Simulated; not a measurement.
## 2H-TaSTe monolayer in a perpendicular field

Wanted: the out-of-plane response of the 2H-TaSTe monolayer. A positive field points along +c.

Calculated with an electronic-structure code; plane-wave DFT, PBE-D3(BJ), built-in PAW.

## 1. The starting structure

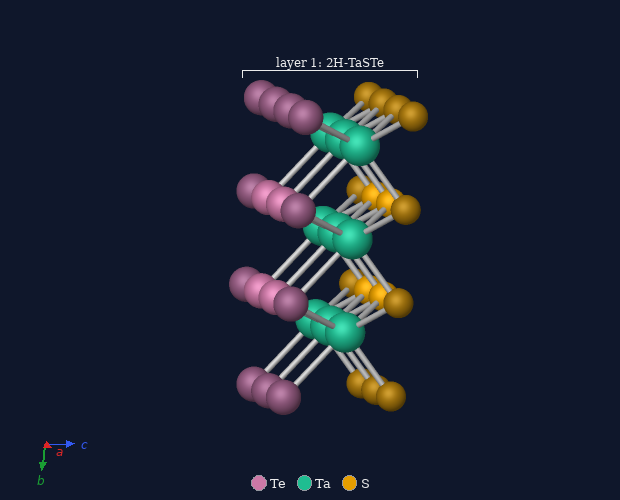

Start, viewed from the side, with the c axis across the page; tellurium pink, tantalum teal, sulfur orange. 2×2×1 cells are drawn. Some periodic images of atoms are drawn too.

The cell holds 3 atoms: 1 Te, 1 Ta and 1 S. Cell: a = 3.657 Å, b = 3.657 Å, c = 38.048 Å, α = 90.0°, β = 90.0°, γ = 120.0°. Vacuum lies along c.

Coordinates:

```cif
data_structure
_symmetry_space_group_name_H-M 'P 1'
_symmetry_Int_Tables_number 1
_cell_length_a 3.6573
_cell_length_b 3.6573
_cell_length_c 38.0484
_cell_angle_alpha 90.000
_cell_angle_beta 90.000
_cell_angle_gamma 120.000
_cell_volume 440.74
loop_
_atom_site_label
_atom_site_type_symbol
_atom_site_fract_x
_atom_site_fract_y
_atom_site_fract_z
_atom_site_occupancy
Te1 Te 0.33333 0.66667 0.45337 1
Ta2 Ta 0.00000 0.00000 0.50676 1
S3 S 0.33333 0.66667 0.54663 1
```

## 2. Relaxation

The starting cell is a guess, so the in-plane lattice and the atoms are relaxed first, with the slab cut off from its images along the normal.

input.yaml reads:

```yaml
crystal:
  lattice:
    - [3.65726, 0.0, 0.0]
    - [-1.82863, 3.1672800682, 0.0]
    - [0.0, 0.0, 38.0484140413]
  atoms:
    - { symbol: Te, position: [0.3333333333, 0.6666666667, 0.453369751] }
    - { symbol: Ta, position: [0.0, 0.0, 0.5067583118], spin: 1.0 }
    - { symbol: S, position: [0.3333333333, 0.6666666667, 0.546630249] }
  periodic: [true, true, false]
magnetization:
  spin_polarized: true
kpoints:
  mp_grid: { grid: [12, 12, 1] }
hamiltonian:
  xc: pbe
  dispersion: d3bj
scf:
  occupations: { method: fermi_dirac, width: 0.05 }
  convergence: { dr2_threshold: 1.0e-09 }
relax:
  f_tol: 0.004
  max_steps: 90
  cell: {}
output:
  write_potential: true
  write_density: true
  volumetric_format: npy
```

Started as:

```bash
dft run input.yaml --threads 2 --pin off --max-ram 3072MiB --backend cpu --events-out ev --progress --plain --runs-dir out
```

Numbers of over 12 decimals in the logs are rounded to 6 here.

What it wrote:

```text
Warning: relax.cell: scf.convergence.dr2_threshold = 1e-9 eV is looser than the 1.63434724076e-10 eV advised for a relaxation that steers and ends on the stress (1e-10 eV for each atom of the cell: 3, times the square of relax.cell.stress_2d_tol = 0.05 N/m over 13.5 Å (the atoms' height at the walk's start and 5 Å past either face), 3.690e-2 GPa, over a crystal's default 0.05). What an SCF threshold leaves in a stress goes as its square root, and in the free energy as the threshold itself, and one threshold admits the most on a small cell: [figures from the program's tests cut] Set scf.convergence.dr2_threshold to 1.63434724076e-10 eV or tighter. [rest of the remark cut]
Engine: dft, x86_64-unknown-linux-gnu
Pseudopotentials: kind: paw
Pseudopotential: Te, paw, valence charge 16, recommended cutoff 420 eV (normal), Te.paw
Pseudopotential: Ta, paw, valence charge 13, recommended cutoff 420 eV (normal), Ta.paw
Pseudopotential: S, paw, valence charge 6, recommended cutoff 420 eV (normal), S.paw
Functional definition: PBE
  parameter kappa = 0.804
  parameter beta = 0.066725
  exchange = pbe_x(kappa = kappa, mu = beta*pi^2/3)
  correlation = pbe_c(beta = beta)
Crystal: 3 atoms, lattice volume = 440.736 Å³
Basis set: ecut = 420 eV, 8527 PW (Γ), exchange–correlation on 50×50×512 points (8 copies of the dense FFT grid, shifted against one another)
Bands: 22, of which v1, the nominal top of the filled ones, is band 18 counted from 1 (17 counted from 0)
Symmetry: 6 space group operations
Space group: P3m1 (ITA 156), of the structure as read, at distance tolerance 7.6e-5 Å
Magnetic group: BNS 156.49 (UNI 1279), of the structure as read, at distance tolerance 7.6e-5 Å
k-points: 19 of 144 (time reversal used)
Non-local potential: Te, projectors of the file, l = 0: 2, l = 1: 2, l = 2: 2, l = 3: 2
Non-local potential: Ta, projectors of the file, l = 0: 3, l = 1: 2, l = 2: 2, l = 3: 1
Non-local potential: S, projectors of the file, l = 0: 2, l = 1: 2, l = 2: 2
PAW form: soft (Blöchl's): semilocal exchange-correlation on the pseudo side does not see the compensation charge
PAW one-centre angular grid: Te, 590 points (default); XC on 64 Gauss nodes
PAW one-centre angular grid: Ta, 590 points (default); XC on 64 Gauss nodes
PAW one-centre angular grid: S, 110 points (default); XC on 64 Gauss nodes
Initial density: superposition of atomic densities (neutral atoms: chi_scale 0, normalization atom)
Starting moments: Σ|m| = 1 μB on 1 of 3 sites
Initial wavefunctions: pseudopotential atomic-orbital guess
Functional: x = pbe(κ = 0.804, μ = 0.219515), c = pbe(β = 0.066725)
SCF iter   1: F=—  HF=-17817.256632 eV  |F-HF|=—  |Δ(HF+E_count)|=         —  Δρ=8.63e-3 (↑8.63e-3 ↓7.33e-3)  dr2=2.06e0  dr2_m=2.27e-2  M=0.723 μB ∫|m|=0.840 μB  β_m=0.30  ethr=3.10e-3  ⟨swp⟩=16.0  Hψ=6903  notcnv=0
Mixer restart at iter 1: flushing history
preconditioner: auto → LDOS  [metal: Δε(μ)=0.057 eV  Ē_g=7.605 eV  σ=0.050 eV  W_gap=0.26  n_scr=20 (ndim 8)  ℏωp=7.3 eV  f_vac=0.793  D(μ)=1.49/eV (n_scr^D=8)]
spin=Collinear: LDOS preconditioning applied to the charge; magnetization (m = ρ↑ − ρ↓) channel mixes plain (no charge-response kernel on spin).
SCF iter   2: F=—  HF=-17816.927626 eV  |F-HF|=—  |Δ(HF+E_count)|=   3.29e-1  Δρ=5.78e-3 (↑5.78e-3 ↓4.90e-3)  dr2=6.85e-1  dr2_m=1.19e-2  M=0.721 μB ∫|m|=0.830 μB  β_m=0.49  ethr=3.10e-3  ⟨swp⟩=3.2  Hψ=1573  notcnv=0
SCF iter   3: F=—  HF=-17816.810032 eV  |F-HF|=—  |Δ(HF+E_count)|=   1.18e-1  Δρ=1.91e-3 (↑1.86e-3 ↓1.91e-3)  dr2=4.52e-2  dr2_m=1.82e-3  M=0.705 μB ∫|m|=0.784 μB  β_m=0.57  ethr=1.96e-3  ⟨swp⟩=4.3  Hψ=1859  notcnv=0
SCF iter   4: F=—  HF=-17816.821216 eV  |F-HF|=—  |Δ(HF+E_count)|=         —  Δρ=8.58e-4 (↑8.58e-4 ↓6.89e-4)  dr2=4.64e-3  dr2_m=1.42e-3  M=0.657 μB ∫|m|=0.704 μB  β_m=0.57  ethr=1.29e-4  ⟨swp⟩=2.5  Hψ=1870  notcnv=0
SCF iter   5: F=—  HF=-17816.822354 eV  |F-HF|=—  |Δ(HF+E_count)|=   1.14e-3  Δρ=3.44e-4 (↑3.44e-4 ↓3.39e-4)  dr2=2.55e-4  dr2_m=3.60e-4  M=0.652 μB ∫|m|=0.691 μB  β_m=0.75  ethr=1.33e-5  ⟨swp⟩=3.4  Hψ=1716  notcnv=0
SCF iter   6: F=—  HF=-17816.822949 eV  |F-HF|=—  |Δ(HF+E_count)|=   5.95e-4  Δρ=1.43e-4 (↑1.43e-4 ↓1.28e-4)  dr2=2.71e-4  dr2_m=5.34e-5  M=0.644 μB ∫|m|=0.676 μB  β_m=0.69  ethr=7.28e-7  ⟨swp⟩=3.2  Hψ=1901  notcnv=0
SCF iter   7: F=—  HF=-17816.822948 eV  |F-HF|=—  |Δ(HF+E_count)|=   9.73e-7  Δρ=7.13e-5 (↑5.47e-5 ↓7.13e-5)  dr2=6.80e-6  dr2_m=1.50e-5  M=0.639 μB ∫|m|=0.669 μB  β_m=0.85  ethr=7.28e-7  ⟨swp⟩=2.9  Hψ=1629  notcnv=0
SCF iter   8: F=—  HF=-17816.822977 eV  |F-HF|=—  |Δ(HF+E_count)|=   2.90e-5  Δρ=2.38e-5 (↑2.32e-5 ↓2.38e-5)  dr2=1.29e-6  dr2_m=1.99e-6  M=0.632 μB ∫|m|=0.660 μB  β_m=0.92  ethr=1.94e-8  ⟨swp⟩=4.0  Hψ=2029  notcnv=0
SCF iter   9: F=—  HF=-17816.822984 eV  |F-HF|=—  |Δ(HF+E_count)|=   7.17e-6  Δρ=9.01e-6 (↑7.94e-6 ↓9.01e-6)  dr2=2.90e-7  dr2_m=2.32e-7  M=0.628 μB ∫|m|=0.655 μB  β_m=0.96  ethr=3.68e-9  ⟨swp⟩=4.0  Hψ=1968  notcnv=0
SCF iter  10: F=—  HF=-17816.822986 eV  |F-HF|=—  |Δ(HF+E_count)|=   1.51e-6  Δρ=4.53e-6 (↑4.00e-6 ↓4.53e-6)  dr2=1.52e-7  dr2_m=5.44e-8  M=0.626 μB ∫|m|=0.653 μB  β_m=0.94  ethr=8.27e-10  ⟨swp⟩=3.4  Hψ=1876  notcnv=0
SCF iter  11: F=—  HF=-17816.822986 eV  |F-HF|=—  |Δ(HF+E_count)|=   2.97e-7  Δρ=1.49e-6 (↑1.49e-6 ↓1.32e-6)  dr2=1.42e-8  dr2_m=6.02e-9  M=0.625 μB ∫|m|=0.652 μB  β_m=0.91  ethr=4.33e-10  ⟨swp⟩=3.1  Hψ=1841  notcnv=0
SCF iter  12: F=—  HF=-17816.822986 eV  |F-HF|=—  |Δ(HF+E_count)|=   4.17e-8  Δρ=4.00e-7 (↑4.00e-7 ↓3.93e-7)  dr2=2.32e-9  dr2_m=3.80e-10  M=0.625 μB ∫|m|=0.651 μB  β_m=0.85  ethr=4.05e-11  ⟨swp⟩=4.0  Hψ=2051  notcnv=0
SCF iter  13: F=-17816.822986 eV  HF=-17816.822986 eV  |F-HF|=1.46e-9  |Δ(HF+E_count)|=   4.17e-9  Δρ=1.33e-7 (↑1.33e-7 ↓1.02e-7)  dr2=1.28e-10  dr2_m=3.29e-11  M=0.625 μB ∫|m|=0.651 μB  ethr=2.86e-12  ⟨swp⟩=9.2  Hψ=6598  notcnv=0
SCF 1 converged in 13 iterations: F = -17816.822986 eV  dr2 = 1.28e-10
  greatest PAW one-centre occupation: 0.999 electrons in one spin orbital (limit 2), on the Ta atom at site 1 (counted from 0), in its partial waves of l = 0
relax step   1: F+E_penalty+E_count = -17816.82298624 eV  Δ(F+E_penalty+E_count) = +0.000e0 eV  max|allowed force component| = 1.756e0 eV/Å  Δτ_max = 0.0000 Å  P = -7.550 N/m  Ω = 440.736 Å³  fix = [c, alpha, beta]  reactions: c -0.000 N/m  (13 SCF iters, accepted)
Crystal: 3 atoms, lattice volume = 428.392 Å³
Basis set: ecut = 420 eV, 8227 PW (Γ), exchange–correlation on 50×50×512 points (8 copies of the dense FFT grid, shifted against one another)
[...]
SCF iter  13: F=—  HF=-17817.251742 eV  |F-HF|=—  |Δ(HF+E_count)|=   3.18e-8  Δρ=2.40e-7 (↑2.40e-7 ↓2.05e-7)  dr2=1.00e-9  dr2_m=2.44e-11  M=0.358 μB ∫|m|=0.365 μB  β_m=0.85  ethr=2.24e-11  ⟨swp⟩=3.8  Hψ=1985  notcnv=0
SCF iter  14: F=-17817.251742 eV  HF=-17817.251742 eV  |F-HF|=1.08e-9  |Δ(HF+E_count)|=   6.73e-9  Δρ=5.91e-8 (↑5.30e-8 ↓5.91e-8)  dr2=3.80e-11  dr2_m=3.87e-12  M=0.358 μB ∫|m|=0.365 μB  ethr=2.86e-12  ⟨swp⟩=12.3  Hψ=6309  notcnv=0
SCF 3 converged in 14 iterations: F = -17817.251742 eV  dr2 = 3.80e-11
relax step   3: F+E_penalty+E_count = -17817.25174154 eV  Δ(F+E_penalty+E_count) = -1.572e-1 eV  max|allowed force component| = 2.151e-1 eV/Å  Δτ_max = 0.1134 Å  P = -0.744 N/m  Ω = 404.943 Å³  energy of the carried Pulay correction = +1.003e-3 eV  fix = [c, alpha, beta]  reactions: c -0.000 N/m  (14 SCF iters, accepted)
[...]
relax step   4: F+E_penalty+E_count = -17817.25582189 eV  Δ(F+E_penalty+E_count) = -4.080e-3 eV  max|allowed force component| = 9.124e-2 eV/Å  Δτ_max = 0.0069 Å  P = +0.058 N/m  Ω = 400.117 Å³  energy of the carried Pulay correction = +1.145e-3 eV  fix = [c, alpha, beta]  reactions: c +0.000 N/m  (11 SCF iters, accepted)
[...]
relax step   5: F+E_penalty+E_count = -17817.25604850 eV  Δ(F+E_penalty+E_count) = -2.266e-4 eV  max|allowed force component| = 1.436e-2 eV/Å  Δτ_max = 0.0038 Å  P = -0.014 N/m  Ω = 400.270 Å³  energy of the carried Pulay correction = +1.141e-3 eV  fix = [c, alpha, beta]  reactions: c -0.000 N/m  (10 SCF iters, accepted)
[...]
relax step   6: F+E_penalty+E_count = -17817.25605629 eV  Δ(F+E_penalty+E_count) = -7.788e-6 eV  max|allowed force component| = 1.181e-3 eV/Å  Δτ_max = 0.0007 Å  P = +0.001 N/m  Ω = 400.264 Å³  energy of the carried Pulay correction = +1.141e-3 eV  fix = [c, alpha, beta]  reactions: c +0.000 N/m  (9 SCF iters, accepted)
Basis set: ecut = 420 eV, 7801 PW (Γ), exchange–correlation on 48×48×512 points (8 copies of the dense FFT grid, shifted against one another)
Initial wavefunctions: pseudopotential atomic-orbital guess (no wavefunctions were taken with the density)
iter 1 solved again at ethr=2.86e-7 eV; its pass at ethr=3.10e-3 eV (dr2=1.00e-4 eV) is discarded
SCF iter   1: F=—  HF=-17817.255067 eV  |F-HF|=—  |Δ(HF+E_count)|=         —  Δρ=1.85e-5 (↑1.85e-5 ↓1.83e-5)  dr2=6.54e-7  dr2_m=1.15e-9  M=0.256 μB ∫|m|=0.261 μB  β_m=0.65  ethr=2.86e-7  ⟨swp⟩=6.1  Hψ=10896  notcnv=0
preconditioner: auto → LDOS  [metal: Δε(μ)=0.032 eV  Ē_g=7.973 eV  σ=0.050 eV  W_gap=0.16  n_scr=18 (ndim 8)  ℏωp=7.7 eV  f_vac=0.802  D(μ)=3.38/eV (n_scr^D=14)]
spin=Collinear: LDOS preconditioning applied to the charge; magnetization (m = ρ↑ − ρ↓) channel mixes plain (no charge-response kernel on spin).
SCF iter   2: F=—  HF=-17817.255151 eV  |F-HF|=—  |Δ(HF+E_count)|=   8.48e-5  Δρ=6.34e-6 (↑6.34e-6 ↓6.26e-6)  dr2=1.10e-7  dr2_m=1.49e-10  M=0.256 μB ∫|m|=0.261 μB  β_m=0.55  ethr=1.87e-9  ⟨swp⟩=3.6  Hψ=2075  notcnv=0
SCF iter   3: F=—  HF=-17817.255152 eV  |F-HF|=—  |Δ(HF+E_count)|=   1.84e-7  Δρ=1.79e-6 (↑1.79e-6 ↓1.76e-6)  dr2=7.79e-9  dr2_m=1.83e-11  M=0.256 μB ∫|m|=0.261 μB  β_m=0.64  ethr=3.16e-10  ⟨swp⟩=3.3  Hψ=1564  notcnv=0
SCF iter   4: F=-17817.255152 eV  HF=-17817.255152 eV  |F-HF|=3.70e-9  |Δ(HF+E_count)|=   3.04e-8  Δρ=1.96e-7 (↑1.91e-7 ↓1.96e-7)  dr2=3.32e-10  dr2_m=2.88e-12  M=0.256 μB ∫|m|=0.261 μB  ethr=2.86e-12  ⟨swp⟩=15.1  Hψ=8691  notcnv=0
SCF 7 converged in 4 iterations: F = -17817.255152 eV  dr2 = 3.32e-10
relax step   7: F+E_penalty+E_count = -17817.25515167 eV  Δ(F+E_penalty+E_count) = +9.046e-4 eV  max|allowed force component| = 1.327e-3 eV/Å  Δτ_max = 0.0000 Å  P = -0.006 N/m  Ω = 400.264 Å³  fix = [c, alpha, beta]  reactions: c -0.000 N/m  stress off target by 6.15e-3 N/m on what of the cell is left free  SCF on the basis re-selected at this cell (its energy is not comparable with the rows above)  (4 SCF iters)
basis re-selected at this cell: Δ(F+E_penalty+E_count) = +9.046e-4 eV, ΔP = -0.007 N/m vs the last step (what re-selecting the basis moved, of the pressure what is left beyond the Pulay correction that the steps carried, after the strain that the cell walked since its last selection, with what the two solves' SCF thresholds leave and, on support functions, any second-order correction that the steps lacked; it is no measure of the basis error at this ecutwfc). The dense FFT grid was sized anew with the basis: this SCF ran on 24×24×256 points, the steps before it on 25×25×256, so part of this shift can come from that change (see relax.cell in the input reference). [rest of the remark cut]
WARN: The output density's exchange-correlation potential varies sharply where the density is thin. Do not read a vacuum level from v_tot or v_xc, or from such a field of the output density. On a cell that repeats whose density bears no net charge and no dipole along the vacuum's axis use v_es (v_loc + v_h of the components); under efield.dipole_correction with no amplitude use v_es + v_field, which holds any externa [...]
SCF converged after 4 iterations
Magnetization: 0.2563 μB (17.6281 up, 17.3719 down)
Absolute magnetization: 0.2610 μB (∫|ρ↑−ρ↓|, with the PAW one-centre terms)
Spin contamination: 0.0005 ħ² per cell (⟨S²⟩ above its minimum at these occupations)
Per-site moments (μB) at R_I (Å): [(0.012685, 1.157078), (0.099147, 1.017030), (0.019410, 1.017030)]
Free energy (F): -17817.255152 eV
Harris-Foulkes:  -17817.255152 eV  (|F-HF|=3.70e-9)
Internal energy: -17817.228333 eV  (E = F + TS)
E sigma→0 (E₀):  -17817.241742 eV
Entropy (-TS):   -0.026819 eV (-8.940 meV/atom)
Fermi energy:    -5.093656 eV
--- Per-component energies (eV) ---
  E_band       = -971.903385
  E_kinetic    = 654.558423
  E_local      = -85280.826680  (includes V_loc(G=0)·N_el)
  E_nonlocal   = -267.419332
  E_hartree    = 42408.253322
  E_xc         = -440.362034
  E_vxc        = -396.284218  (∫ρ·V_xc dr)
  E_paw        = -13659.561763  (= ΣΔE_a)
  E_vpaw       = -498.437907  (= ΣTr[D̂ρ^β])
  E_aug_tail   = -0.000024  (compensation charges beyond the density's cutoff)
  E_ewald      = 38769.110727
  E_disp       = -0.980970  (pairwise vdW)
  E_smearing   = -0.026819  (= −TS)
  E_closure    = 0.000000  (closes the sum)
  Σ components = -17817.255152   (vs F -17817.255152, Δ=0.00e0)
--- Forces (eV/Å), atoms counted from 1 ---
  atom   1  Te     0.00000000    -0.00000000    -0.00085368
  atom   2  Ta    -0.00000000    -0.00000000    -0.00047176
  atom   3  S      0.00000000    -0.00000000     0.00132749
  max |Σ_I F_I| component: 2.04e-6 eV/Å
--- 2D stress c σ (N/m, compression-positive) ---
       -0.006150      -0.000000      -0.000000
       -0.000000      -0.006150      -0.000000
       -0.000000      -0.000000      -0.000000
  P = ½ c Tr σ = -0.0061 N/m
--- Band table (eV; the first three rows and the last of 38) ---
  k-point 0 ↑: bands = [... 14 lower, -7.3167, -5.4925, -5.4925, -4.2550, -2.0519, -2.0519, -1.5777, -1.5777]
  k-point 1 ↑: bands = [... 14 lower, -7.2318, -5.7482, -5.5866, -4.3547, -2.1848, -1.9894, -1.9610, -1.6337]
  k-point 2 ↑: bands = [... 14 lower, -7.2747, -6.3497, -5.7563, -4.7096, -2.7644, -2.1318, -1.9569, -1.3612]
  k-point 18 ↓: bands = [... 14 lower, -8.5733, -8.2042, -6.7793, -4.7040, -3.1796, -1.8624, -1.1160, 0.0075]
  the weakly bound empty levels are not read free of the cell's end (no_gap_told)
--- Relaxed structure (6 steps of the walk, 6 accepted, 1 SCFs on fresh bases) ---
  F+E_penalty+E_count = -17817.25515167 eV   max|allowed force component| = 1.327e-3 eV/Å   (the final SCF, on the basis selected at the relaxed cell)
  cell:  # Å, volume = 400.2639 Å³
    - [3.485296, 0.0, 0]
    - [-1.742648, 3.018355, 0]
    - [0, 0, 38.0484140413]
  atoms:
    - { symbol: Te, position: [0.333333, 0.666667, 0.455530] }
    - { symbol: Ta, position: [1.7866270369214515e-19, -3.700743415524894e-17, 0.506892] }
    - { symbol: S, position: [0.333333, 0.666667, 0.544336] }
```

Elapsed: 6.4 min, on 2 threads of Intel Xeon at 2.50GHz (Skylake/Cascade Lake), shared host; peak memory 0.84 GiB; 12 min of CPU time.

The steps of the relaxation:

```
step  energy less that of the first step (eV)  largest force component (eV/Å)  volume (Å³)
   1                                   0.0000                          1.7559       440.74
   2                                  -0.2715                          1.2986       428.39
   3                                  -0.4288                          0.2151       404.94
   4                                  -0.4328                          0.0912       400.12
   5                                  -0.4331                          0.0144       400.27
   6                                  -0.4331                          0.0012       400.26
  7*                                  -0.4322                          0.0013       400.26
```

Relaxation steps marked * repeat the geometry before them on a plane-wave basis chosen anew for their cell, so energy and pressure can jump there.

Forces are held to the 6 operations that the run works with; a distortion that breaks them can't arise in this run.

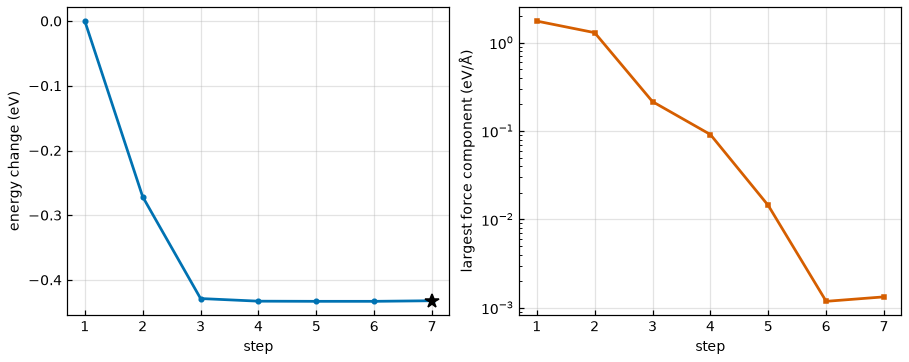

Energy and largest force along the relaxation. Stars mark steps on a basis chosen anew.

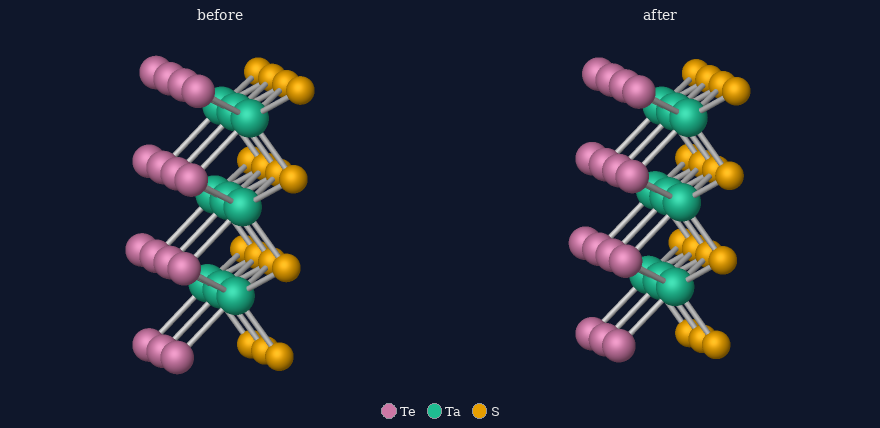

The structure before and after the relaxation, drawn at the same scale.

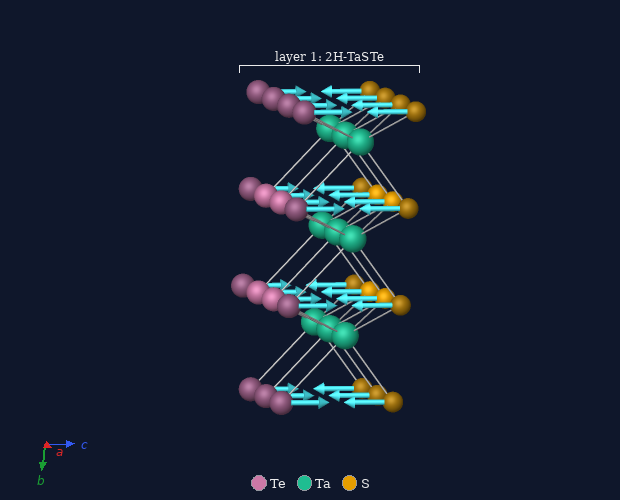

Displacements in the relaxation, exaggerated, measured against the changing cell; the longest in the cell stands for 0.09 Å. 2×2×1 cells are drawn. Some periodic images of atoms are drawn too.

```
cell as run  before  after  change
      a (Å)   3.657  3.485  -4.7 %
      b (Å)   3.657  3.485  -4.7 %
```

The atoms that moved most (Å, along periodic axes as changes of fractional coordinates times the final cell, across vacuum about the mean position):

```
atom     dx     dy      dz  length
  S3  0.000  0.000  -0.087   0.087
 Te1  0.000  0.000   0.082   0.082
 Ta2  0.000  0.000   0.005   0.005
```

The relaxed structure:

```xyz
3
Lattice="3.4853 0.0000 0.0000 -1.7426 3.0184 0.0000 0.0000 0.0000 38.0484" Properties=species:S:1:pos:R:3
Te    0.0000    2.0122   17.3322
Ta    0.0000    0.0000   19.2864
S     0.0000    2.0122   20.7111
```

Numbers from this step:

- energy at zero smearing: -17817.2417 eV
- total moment: 0.2563 μB
- site moments: 0.01268, 0.09915, 0.01941 μB

The lattice constant a goes from 3.657 to 3.485 Å.

(Part 1 of 2 ends here.)

[Logs are printed without paths, hosts, clocks, repeated set-up lines and the standing remarks that a program may print on its own settings, such as how far it seeks lower states.]

[Hosts, paths, dates, database ids (printed as entryN), source tags and the programs' standing remarks are cut or masked in the printed files.]

[Maps of the electrostatic potential energy from the program leave out the sawtooth potential of an applied field or a dipole correction, so their vacuum need not be flat; planar profiles and work functions include it.]
